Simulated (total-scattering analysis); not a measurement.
# G(r) of methanol

Methanol at 300 K, in a periodic box of 96 atoms; ab initio molecular dynamics, DFT, revPBE-D3(BJ), plane waves, PAW, Langevin thermostat, no spin, fixed volume, run in the unnamed code. The density is 0.79 g/cm³, the mean pressure 0.1 GPa. All curves are averages over 0.8 ps. That is long enough for bond lengths and angles, too short for slow changes of the network. It starts from the last frame of a classical run.

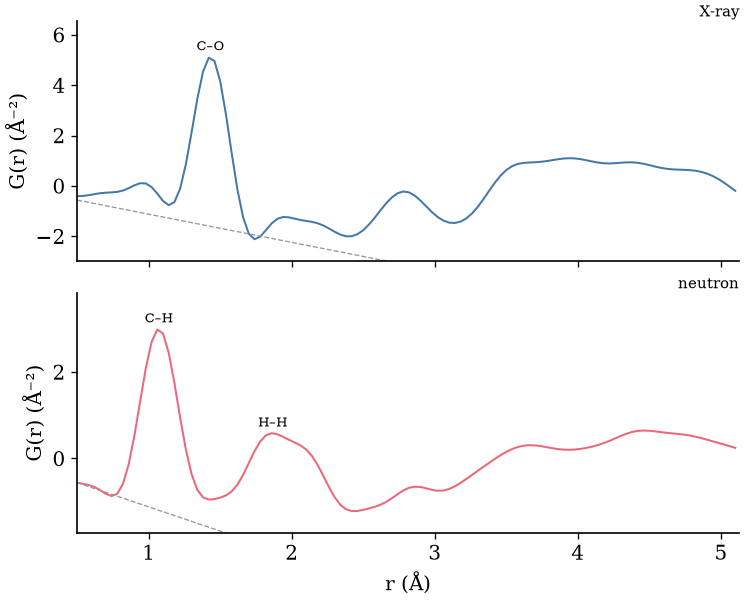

In the X-ray curve the peak at 1.43 Å comes mainly from C–O pairs. In the neutron curve the peak at 1.07 Å comes mainly from C–H pairs and that at 1.87 Å from H–H pairs. X-rays bring out C–O (30 % of their weight at Q = 0, 5 % for neutrons), neutrons H–H (46 % against 5 %). Hydrogen is taken as deuterium. At small r no two atoms meet, and G(r) follows −4πρ₀r (dashed) with ρ₀ = 0.0891 atoms per Å³. Measured curves are checked by that slope. The curves include the broadening of a measurement up to Q = 20 Å⁻¹ with a Lorch window.

Values given without a source come from calculations.

The run (unnamed code, dynamics of 1054 steps, revPBE-D3(BJ), H4CO, 96 atoms, k-mesh 1×1×1, cutoff 420 eV) took 60 min on 4 threads of Arm Neoverse V1, shared host.
